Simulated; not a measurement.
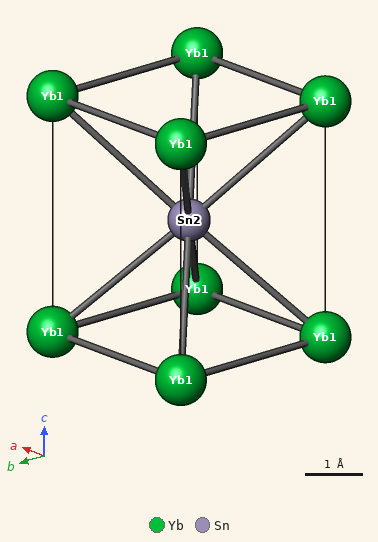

**Figure 1.** The structure (ball-and-stick view of the cell of the calculation, seen at an oblique angle; atoms are numbered from 1 in the order of the input).

Single-point calculation, with input and output: YbSn

YbSn (2 atoms in the cell), computed with DFT PBEsol, scalar-relativistic, plane waves, PAW, no spin polarisation.

The structure was built on a prototype by a generator; it need not be a known phase. Figures and captions count atoms from 1; the log counts them from 0 in places.

### Output
```
Engine: dft, x86_64-unknown-linux-gnu
Pseudopotentials: kind: paw
Pseudopotential: Yb, paw, valence charge 24, recommended cutoff 420 eV (normal), Yb.paw
Pseudopotential: Sn, paw, valence charge 14, recommended cutoff 420 eV (normal), Sn.paw
Functional definition: PBEsol
  exchange = pbesol_x
  correlation = pbesol_c
Crystal: 2 atoms, lattice volume = 50.816 Å³
Basis set: ecut = 420 eV, 1011 PW (Γ), exchange–correlation on 48×48×60 points (8 copies of the dense FFT grid, shifted against one another)
Bands: 23, of which v1, the nominal top of the filled ones, is band 19 counted from 1 (18 counted from 0)
Symmetry: 8 space group operations
Space group: P4mm (ITA 99), of the structure as read, at distance tolerance 3.7e-5 Å
k-points: 216 of 1960 (time reversal used)
Non-local potential: Yb, projectors of the file, l = 0: 3, l = 1: 2, l = 2: 2, l = 3: 3
Non-local potential: Sn, projectors of the file, l = 0: 2, l = 1: 2, l = 2: 2, l = 3: 2
PAW form: soft (Blöchl's): semilocal exchange-correlation on the pseudo side does not see the compensation charge
PAW frozen core: Yb, regenerated for the run's functional, and the local potential with it (the file was generated under x = pbe(κ = 0.804, μ = 0.2195149727645171), c = pbe(β = 0.06672455060314922))
PAW frozen core: Sn, regenerated for the run's functional, and the local potential with it (the file was generated under x = pbe(κ = 0.804, μ = 0.2195149727645171), c = pbe(β = 0.06672455060314922))
PAW one-centre angular grid: Yb, 590 points (default); XC on 64 Gauss nodes
PAW one-centre angular grid: Sn, 590 points (default); XC on 64 Gauss nodes
Initial density: superposition of atomic densities (neutral atoms: chi_scale 0, normalization atom), corrected by the library's trained network
Initial wavefunctions: pseudopotential atomic-orbital guess
Functional: x = pbesol(κ = 0.804, μ = 0.12345679012345678), c = pbesol(β = 0.046)
SCF iter   1: F=—  HF=-19627.673513 eV  |F-HF|=—  |Δ(HF+E_count)|=         —  Δρ=5.19e-3  dr2=1.13e-2  ethr=1.77e-3  ⟨swp⟩=5.8  Hψ=21642  notcnv=0
preconditioner: auto → Kerker (q_TF=auto, 2.599 Å⁻¹)  [metal: Δε(μ)=0.005 eV  Ē_g=13.282 eV  σ=0.150 eV  W_gap=0.02  n_scr=14 (ndim 8)  ℏωp=31.3 eV  f_vac=0.000  D(μ)=1.24/eV (n_scr^D=6)]
SCF iter   2: F=—  HF=-19627.669599 eV  |F-HF|=—  |Δ(HF+E_count)|=   3.91e-3  Δρ=2.25e-3  dr2=2.61e-3  ethr=2.97e-5  ⟨swp⟩=2.1  Hψ=10340  notcnv=0
SCF iter   3: F=—  HF=-19627.668933 eV  |F-HF|=—  |Δ(HF+E_count)|=   6.66e-4  Δρ=8.80e-4  dr2=6.11e-4  ethr=6.87e-6  ⟨swp⟩=2.7  Hψ=7754  notcnv=0
SCF iter   4: F=—  HF=-19627.668868 eV  |F-HF|=—  |Δ(HF+E_count)|=   6.54e-5  Δρ=2.34e-4  dr2=6.56e-5  ethr=1.61e-6  ⟨swp⟩=2.1  Hψ=6817  notcnv=0
SCF iter   5: F=—  HF=-19627.668867 eV  |F-HF|=—  |Δ(HF+E_count)|=   9.41e-7  Δρ=8.66e-5  dr2=4.40e-6  ethr=1.73e-7  ⟨swp⟩=2.2  Hψ=7647  notcnv=0
SCF iter   6: F=—  HF=-19627.668866 eV  |F-HF|=—  |Δ(HF+E_count)|=   1.33e-6  Δρ=2.94e-5  dr2=5.39e-7  ethr=1.16e-8  ⟨swp⟩=2.0  Hψ=9081  notcnv=0
SCF iter   7: F=—  HF=-19627.668865 eV  |F-HF|=—  |Δ(HF+E_count)|=   2.48e-7  Δρ=8.51e-6  dr2=4.64e-8  ethr=2.63e-10  ⟨swp⟩=12.5  Hψ=53204  notcnv=0
SCF iter   8: F=-19627.668865 eV  HF=-19627.668865 eV  |F-HF|=2.99e-9  |Δ(HF+E_count)|=   4.28e-8  Δρ=2.76e-6  dr2=4.98e-9  ethr=1.22e-10  ⟨swp⟩=9.6  Hψ=38820  notcnv=0
SCF 1 converged in 8 iterations: F = -19627.668865 eV  dr2 = 4.98e-9
  greatest PAW one-centre occupation: 0.997 electrons in one spin orbital (limit 2), on the Yb atom at site 0 (counted from 0), in its partial waves of l = 0
```

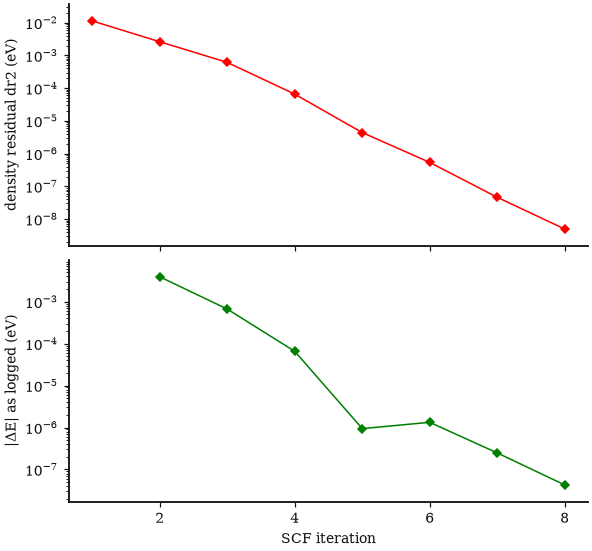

**Figure 2.** Convergence of the self-consistent field: density residual dr2 and size of the energy change against the SCF iteration. The residual falls at every step.

```
SCF converged after 8 iterations
Free energy (F): -19627.668865 eV
Harris-Foulkes:  -19627.668865 eV  (|F-HF|=2.99e-9)
Internal energy: -19627.653653 eV  (E = F + TS)
E sigma→0 (E₀):  -19627.661259 eV
Entropy (-TS):   -0.015212 eV (-7.606 meV/atom)
Fermi energy:    13.583561 eV
--- Per-component energies (eV) ---
  E_band       = 29.085895
  E_kinetic    = 547.909445
  E_local      = -6626.817554  (includes V_loc(G=0)·N_el)
  E_nonlocal   = 519.402312
  E_hartree    = 3064.842222
  E_xc         = -543.787042
  E_vxc        = -303.093737  (∫ρ·V_xc dr)
  E_paw        = -11300.392093  (= ΣΔE_a)
  E_vpaw       = -237.998575  (= ΣTr[D̂ρ^β])
  E_aug_tail   = 0.000002  (compensation charges beyond the density's cutoff)
  E_ewald      = -5290.224979
  E_core_change = 1.414034  (= ΣΔE_core)
  E_smearing   = -0.015212  (= −TS)
  E_closure    = -0.000000  (closes the sum)
  Σ components = -19627.668865   (vs F -19627.668865, Δ=0.00e0)
--- Forces (eV/Å), atoms counted from 1 ---
  atom   1  Yb    -0.00000000     0.00000000    -0.29593121
  atom   2  Sn    -0.00000000     0.00000000     0.29593687
  max |Σ_I F_I| component: 5.66e-6 eV/Å
--- Stress (GPa, compression-positive) ---
        0.154138       0.000000      -0.000000
        0.000000       0.154138       0.000000
       -0.000000       0.000000      -0.198084
  P = ⅓ Tr σ = 0.0367 GPa (0.367 kbar)
--- Band table (eV; the first three rows and the last of 216) ---
  k-point 0: bands = ["-37.9423", "-10.3106", "-10.1348", "-10.1348", "-7.5851", "-7.4506", "-7.4390", "-7.4177", "-7.4177", "3.8026", "12.5131", "12.8260", "13.0657", "13.1100", "13.1100", "13.1398", "13.1398", "13.1420", "13.5910", "14.1840", "17.2190", "17.2190", "18.5708"]
  k-point 1: bands = ["-37.9422", "-10.3158", "-10.1354", "-10.1354", "-7.5851", "-7.4506", "-7.4378", "-7.4165", "-7.4165", "3.8879", "11.6043", "13.0639", "13.0661", "13.1113", "13.1113", "13.1420", "13.1434", "13.1434", "14.1815", "14.2049", "16.8797", "16.8797", "19.0338"]
  k-point 2: bands = ["-37.9421", "-10.3292", "-10.1369", "-10.1369", "-7.5848", "-7.4505", "-7.4346", "-7.4134", "-7.4134", "4.1320", "10.4650", "13.0592", "13.0984", "13.1140", "13.1140", "13.1421", "13.1541", "13.1541", "14.2608", "15.0855", "16.3518", "16.3518", "19.9307"]
  k-point 215: bands = ["-37.9054", "-10.5205", "-10.5205", "-10.2593", "-7.5156", "-7.4359", "-7.4359", "-7.3692", "-7.3473", "8.9847", "10.6537", "10.6537", "11.0473", "13.1061", "13.1061", "13.1581", "13.1581", "13.1611", "13.1937", "13.2305", "16.8360", "17.6791", "17.6791"]
```

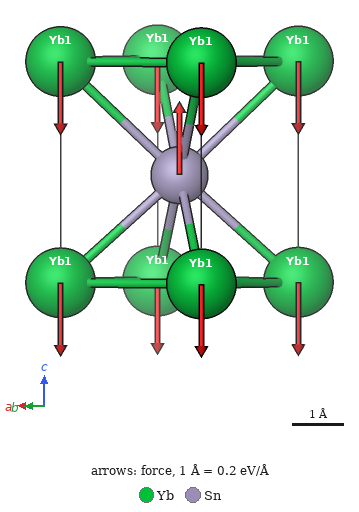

**Figure 3.** Forces on the atoms as red arrows (ball-and-stick view of the cell of the calculation, seen at an oblique angle; atoms are numbered from 1 in the order of the input). The largest act on Sn2 (0.30 eV/Å); Yb1 (0.30 eV/Å). The geometry is not a stationary point of this energy.

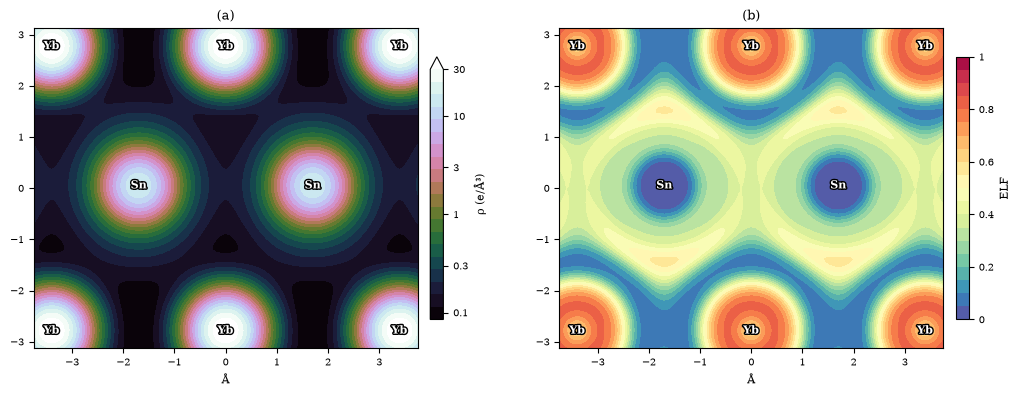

**Figure 4.** (a) valence electron density; (b) ELF on the (011) plane of the conventional cell. Atoms in the plane: Yb and Sn. Yb–Sn (3.21 Å): ρ is about 0.17 e/Å³ halfway; the ELF is about 0.30 at the midpoint and 0.10 at its lowest between the atoms (no localised pair between them). Yb–Yb (3.40 Å): ρ is about 0.09 e/Å³ halfway; the ELF is about 0.05 at the midpoint (no shared electron pair). Sn–Sn (3.40 Å): ρ at the midpoint is about 0.16 e/Å³; the ELF is about 0.40 at the midpoint; no shared electron pair. Yb–Sn (3.30 Å): the density is about 0.15 e/Å³ at the midpoint; the ELF is about 0.30 at the midpoint and 0.10 at its lowest between the atoms (no shared electron pair). Away from the nuclei the density in this plane falls to 0.09 e/Å³ at its lowest. The strong features right at Yb lie inside the PAW spheres (semicore, d or f shells) and say nothing about bonding. Core electrons are frozen (PAW), so the fields are smoothed inside the atomic spheres.

This output came from the following input.

### Input file
```yaml
crystal:
  lattice:
    - [3.3987954699, 0.0, 0.0]
    - [0.0, 3.3987954699, 0.0]
    - [0.0, 0.0, 4.3989803339]
  atoms:
    - { symbol: Yb, position: [0.0, 0.0, 0.0059881981] }
    - { symbol: Sn, position: [0.5, 0.5, 0.4912707043] }
basis:
  ecutwfc: 420
kpoints:
  mp_grid: { grid: [14, 14, 10] }
hamiltonian:
  xc: pbesol
scf:
  occupations: { method: gaussian, width: 0.15 }
output:
  forces: true
  stress: true
  eigenvalues: true
  write_density: true
  write_potential: true
  elf: true
  volumetric_format: npy
```

Run as:
```bash
dft run input.yaml --threads 2 --pin off --max-ram 5120MiB --backend cpu --events-out ev --progress --plain --runs-dir out
```

### Key numbers

| quantity | value |
| --- | --- |
| outcome | converged |
| space group (tolerance 0.01 Å) | P4mm (99) |
| electrons treated | 38 |
| free energy | −19627.6689 eV |
| Fermi energy | 13.584 eV |
| gap on the k-point mesh | none (metallic) |
| pressure | 0.04 GPa |
| largest force (length of the vector) | 0.296 eV/Å |
| hardware | 2 threads of Intel Xeon @ 2.60GHz (Ice Lake), 24 GiB of memory available, shared host |
| wall time | 13 s (CPU time 26 s) |
| peak memory | 0.55 GiB |
